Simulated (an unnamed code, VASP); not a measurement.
**Cross-check of BiN between VASP and the unnamed code**

One calculation is typed for both programs; each brings its own data sets and cutoff. How far apart do they land? The cell is invented: As first built, before any earlier steps moved the atoms: it takes the LuN structure with some of its atoms replaced by other elements, volume scaled by an estimate. It may not be a known or stable phase. The cell comes out of the VASP series on this material, whose earlier steps may have relaxed, scaled or displaced it; both programs get it as it stands.

Calculated with the unnamed code; plane waves, with VASP 6.6.1 beside it; band structure at HSE06.

### Step 1. The structure

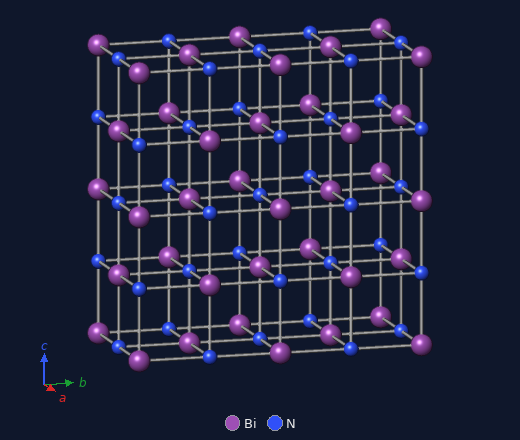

The cell as given, slightly off an axis (bismuth purple, nitrogen blue). 1×2×2 cells are drawn. This picture shows the conventional cell, with its axes. Some periodic images of atoms are drawn too.

### Step 2. VASP: band structure, HSE06

The same path points are solved in both programs, so levels can be compared one by one.

Lines of VASP's logs that name or quote its potential files are left out.

INCAR

```
SYSTEM = BiN
PREC = Accurate
ENCUT = 520
EDIFF = 1E-06
NELM = 100
ISMEAR = 0
SIGMA = 0.02
LREAL = .FALSE.
ALGO = Normal
LHFCALC = .TRUE.
AEXX = 0.25
GGA = PE
HFSCREEN = 0.2
LASPH = .TRUE.
NBANDS = 16
PRECFOCK = Fast
LORBIT = 11
LWAVE = .FALSE.
LCHARG = .FALSE.
KPAR = 4
```

POSCAR

```
BiN
1.0
    0.0000000000      2.5735446719      2.5735446719
    2.5735446719      0.0000000000      2.5735446719
    2.5735446719      2.5735446719      0.0000000000
Bi N
1 1
Direct
    0.0000000000      0.0000000000      0.0000000000
    0.5000000000      0.5000000000      0.5000000000
```

KPOINTS

```
Automatic mesh
0
Gamma
5 5 5
0 0 0
```

KPOINTS_OPT

```
Line mode
6
Line-mode
Reciprocal
  0.00000000   0.00000000   0.00000000 GAMMA
  0.50000000   0.00000000   0.50000000 X

  0.50000000   0.00000000   0.50000000 X
  0.50000000   0.25000000   0.75000000 W

  0.50000000   0.25000000   0.75000000 W
  0.37500000   0.37500000   0.75000000 K

  0.37500000   0.37500000   0.75000000 K
  0.00000000   0.00000000   0.00000000 GAMMA

  0.00000000   0.00000000   0.00000000 GAMMA
  0.50000000   0.50000000   0.50000000 L

  0.50000000   0.50000000   0.50000000 L
  0.62500000   0.25000000   0.62500000 U

  0.62500000   0.25000000   0.62500000 U
  0.50000000   0.25000000   0.75000000 W

  0.50000000   0.25000000   0.75000000 W
  0.50000000   0.50000000   0.50000000 L

  0.50000000   0.50000000   0.50000000 L
  0.37500000   0.37500000   0.75000000 K

  0.62500000   0.25000000   0.62500000 U
  0.50000000   0.00000000   0.50000000 X
```

The projector-augmented-wave data sets are Bi_d and N (PBE family, release 64).

On the command line:

```console
$ mpirun -np 4 vasp_std
```

Numbers of over 12 decimals in the logs are rounded to 6 here.

What it wrote:

```text
[banner, memory and clock lines left out]
running    4 mpi-ranks, on    1 nodes
 distrk:  each k-point on    1 cores,    4 groups
 distr:  one band on    1 cores,    1 groups

 POSCAR found type information on POSCAR BiN
 POSCAR found :  2 types and       2 ions
 LDA part: xc-table for (Slater+PW92), standard interpolation
 found WAVECAR, reading the header
 POSCAR, INCAR and KPOINTS ok, starting setup
 FFT: planning ... GRIDC
 FFT: planning ... GRID_SOFT
 FFT: planning ... GRID
 reading WAVECAR
 the WAVECAR file was read successfully
 initial charge from wavefunction
 entering main loop
       N       E                     dE             d eps       ncg     rms          rms(c)
DAV:   1    -0.130246134312E+02   -0.13025E+02   -0.53176E-01   384   0.716E+00    0.507E-01
DAV:   2    -0.130324383701E+02   -0.78249E-02   -0.33631E-02   368   0.125E+00    0.338E-01
DAV:   3    -0.130316723186E+02    0.76605E-03   -0.17955E-03   504   0.287E-01    0.204E-01
DAV:   4    -0.130314532954E+02    0.21902E-03   -0.25569E-04   440   0.123E-01    0.120E-01
DAV:   5    -0.130313788910E+02    0.74404E-04   -0.83937E-05   336   0.760E-02    0.663E-02
DAV:   6    -0.130313608229E+02    0.18068E-04   -0.24331E-05   368   0.387E-02    0.380E-02
DAV:   7    -0.130313566505E+02    0.41724E-05   -0.69862E-06   408   0.213E-02    0.229E-02
DAV:   8    -0.130313568121E+02   -0.16157E-06   -0.25392E-06   336   0.131E-02
   1 F= -.13031357E+02 E0= -.13031357E+02  d E =-.461430E-13
 Start KPOINTS_OPT (optional k-point list driver)
k-point batch [1-10\60]
       N       E                     dE             ncg
DAV:   1     0.344465869511E+03   -0.49813E+04      320
DAV:   2    -0.146204255549E+04   -0.18065E+04      368
DAV:   3    -0.159538113555E+04   -0.13334E+03      400
DAV:   4    -0.159929971707E+04   -0.39186E+01      440
DAV:   5    -0.159939571667E+04   -0.96000E-01      488
DAV:   6    -0.159940053969E+04   -0.48230E-02      480
DAV:   7    -0.159940068563E+04   -0.14593E-03      488
DAV:   8    -0.159940069132E+04   -0.56973E-05      352
DAV:   9    -0.159940069146E+04   -0.13657E-06      368
[...]
k-point batch [51-60\60]
       N       E                     dE             ncg
DAV:   1     0.295122745265E+03   -0.75526E+04      336
DAV:   2    -0.148843973307E+04   -0.17836E+04      384
DAV:   3    -0.161635040902E+04   -0.12791E+03      408
DAV:   4    -0.161991695753E+04   -0.35665E+01      424
DAV:   5    -0.162002760784E+04   -0.11065E+00      512
DAV:   6    -0.162003056387E+04   -0.29560E-02      464
DAV:   7    -0.162003063068E+04   -0.66801E-04      504
DAV:   8    -0.162003063133E+04   -0.65575E-06      352
```

Parts of OUTCAR (step 2):

```text
ion  position               nearest neighbor table
   1  0.000  0.000  0.000-   2 2.57   2 2.57   2 2.57   2 2.57   2 2.57   2 2.57
   2  0.500  0.500  0.500-   1 2.57   1 2.57   1 2.57   1 2.57   1 2.57   1 2.57

  LATTYP: Found a face centered cubic cell.
 ALAT       =     5.1470893438

 Subroutine GETGRP returns: Found 48 space group operations
 (whereof 48 operations were pure point group operations)

The static configuration has the point symmetry O_h .

 Found     10 irreducible k-points:

   k-points           NKPTS =     10   k-points in BZ     NKDIM =    125   number of bands    NBANDS=     16

   dimension x,y,z NGX =    28 NGY =   28 NGZ =   28
   dimension x,y,z NGXF=    56 NGYF=   56 NGZF=   56

   ENCUT  =  520.0 eV  38.22 Ry    6.18 a.u.   6.77  6.77  6.77*2*pi/ulx,y,z

   NELECT =      20.0000    total number of electrons

 k-points in reciprocal lattice and weights: Automatic mesh
   0.00000000  0.00000000  0.00000000       0.008
   0.20000000  0.00000000  0.00000000       0.064
   0.40000000  0.00000000  0.00000000       0.064
   0.20000000  0.20000000  0.00000000       0.048
   0.40000000  0.20000000  0.00000000       0.192
  -0.40000000  0.20000000  0.00000000       0.192
  -0.20000000  0.20000000  0.00000000       0.096
   0.40000000  0.40000000  0.00000000       0.048
  -0.40000000  0.40000000  0.00000000       0.096
  -0.40000000  0.40000000  0.20000000       0.192

  exchange ACFDT corr.  =         0.00000000  see jH, gK, PRB 81, 115126

 average (electrostatic) potential at core
       1 -96.5510       2 -54.8915

 E-fermi :   8.3693

 k-point     1 :       0.0000    0.0000    0.0000
  band No.  band energies     occupation
    ...
      6      -9.7672      2.00000
      7       0.3334      2.00000
      8       5.8329      2.00000
      9       5.8329      2.00000
     10       5.8329      2.00000
     11      15.5685      0.00000
     12      15.5685      0.00000
     13      15.5685      0.00000
     14      18.2983      0.00000
     15      18.6606      0.00000
    ...

 k-point     2 :       0.2000    0.0000    0.0000
  band No.  band energies     occupation
    ...
      6      -9.1736      2.00000
      7      -1.0512      2.00000
      8       6.0096      2.00000
      9       6.0096      2.00000
     10       6.6671      2.00000
     11      12.2393      0.00000
     12      13.8034      0.00000
     13      13.8034      0.00000
     14      17.1320      0.00000
     15      19.8555      0.00000
    ...

 k-point     3 :       0.4000    0.0000    0.0000
  band No.  band energies     occupation
    ...
      6      -7.6797      2.00000
      7      -3.5020      2.00000
      8       6.4002      2.00000
      9       6.4003      2.00000
     10       7.6088      2.00000
     11       9.5872      0.00000
     12      11.7905      0.00000
     13      11.7905      0.00000
     14      18.0020      0.00000
     15      22.4391      0.00000
    ...

  energy-cutoff  :      520.00
  volume of cell :       34.09
      direct lattice vectors                 reciprocal lattice vectors
     0.000000000  2.573544672  2.573544672    -0.194284562  0.194284562  0.194284562
     2.573544672  0.000000000  2.573544672     0.194284562 -0.194284562  0.194284562
     2.573544672  2.573544672  0.000000000     0.194284562  0.194284562 -0.194284562

 POSITION                                       TOTAL-FORCE (eV/Angst)
 -----------------------------------------------------------------------------------
      0.00000      0.00000      0.00000         0.000000     -0.000000      0.000000
      2.57354      2.57354      2.57354         0.000000      0.000000      0.000000
 -----------------------------------------------------------------------------------
    total drift:                                0.000000      0.000000      0.000000

  FREE ENERGIE OF THE ION-ELECTRON SYSTEM (eV)
  ---------------------------------------------------
  free  energy   TOTEN  =       -13.0313568121 eV

  energy  without entropy=      -13.0313568121  energy(sigma->0) =      -13.03135681

 total charge
# of ion       s       p       d       tot
------------------------------------------
    1        1.677   0.951   9.997  12.626
    2        1.307   2.225   0.000   3.533
--------------------------------------------------
tot          2.984   3.177   9.997  16.158

[... 3 further parts left out ...]
```

(Part 1 of 2 ends here.)

[Lines on the potential files, build, host, timing and source positions are cut from VASP's logs without a mark.]

[Logs are printed without paths, hosts, clocks, repeated set-up lines and the standing remarks that a program may print on its own settings, such as how far it seeks lower states.]

[Hosts, paths, dates, database ids (printed as entryN), source tags and the programs' standing remarks are cut or masked in the printed files.]
